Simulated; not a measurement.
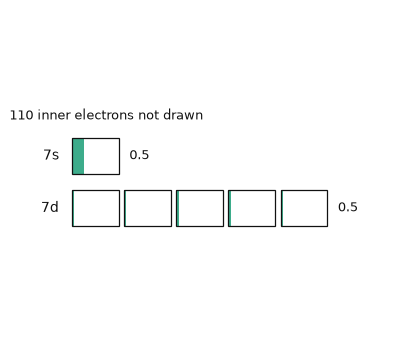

**Figure 1.** The outer shells as the input fills them: a box for each of the 2l + 1 orbitals, shaded by the share of the shell that is filled, with the electron count at the right.

Rg: atomic calculation

- system: Rg, configuration [Rn] 5f14 6d10 7s0.5 7d0.5.
- method: scalar-relativistic Kohn-Sham, PBE, spin-polarised, spherical densities, finite nucleus (a radial solver)

## Input file
```
Z 111
configuration [Rn] 5f14 6d10 7s0.5 7d0.5
relativity scalar-relativistic
functional pbe,pbe
spin polarised
nucleus finite rms 6.0522 fm
c 137.035999084
```

Energies in input and log are in hartree, lengths in bohr (the nuclear radius in fm).

## Log
```
1s      1   1.0000       -6889.89313377
2s      1   1.0000       -1396.11879510
2p      1   3.0000       -1056.01245675
3s      1   1.0000        -373.04509965
3p      1   3.0000        -282.18300535
3d      1   5.0000        -225.87508055
4s      1   1.0000        -105.81395575
4p      1   3.0000         -76.40289126
4d      1   5.0000         -54.97254169
4f      1   7.0000         -34.92224274
5s      1   1.0000         -27.04711750
5p      1   3.0000         -17.29708167
5d      1   5.0000          -9.53948520
5f      1   7.0000          -2.43818698
6s      1   1.0000          -4.74227919
6p      1   3.0000          -2.18232234
6d      1   5.0000          -0.35336126
7s      1   0.5000          -0.41703296
7d      1   0.5000          -0.01806983
1s      2   1.0000       -6889.89279639
2s      2   1.0000       -1396.11867176
2p      2   3.0000       -1056.01235339
3s      2   1.0000        -373.04496083
3p      2   3.0000        -282.18287159
3d      2   5.0000        -225.87496607
4s      2   1.0000        -105.81377533
4p      2   3.0000         -76.40267108
4d      2   5.0000         -54.97230541
4f      2   7.0000         -34.92202164
5s      2   1.0000         -27.04686687
5p      2   3.0000         -17.29676858
5d      2   5.0000          -9.53901334
5f      2   7.0000          -2.43761160
6s      2   1.0000          -4.74176127
6p      2   3.0000          -2.18085619
6d      2   5.0000          -0.34576033
7s      2   0.0000          -0.91812103
7d      2   0.0000          -0.09088561
Etot -45780.97534745102
Ekin 60104.6205306009
Encl -121574.58327733436
Eh 16359.819077106455
Exc -670.8316778240193
err 2.682192929210838e-05
it 170
```

## What the run reported

- outcome: not converged
- total energy: −45780.9753 hartree
- kinetic energy: 60104.6205 hartree
- electron–nucleus energy: −121574.5833 hartree
- Hartree energy: 16359.8191 hartree
- exchange–correlation energy: −670.831678 hartree
- SCF iterations: 170
- hardware: 1 CPU thread, shared host
- wall time: 3.2 s

## What went wrong

The run did not meet its convergence test in 170 iterations, so its last values are not results.
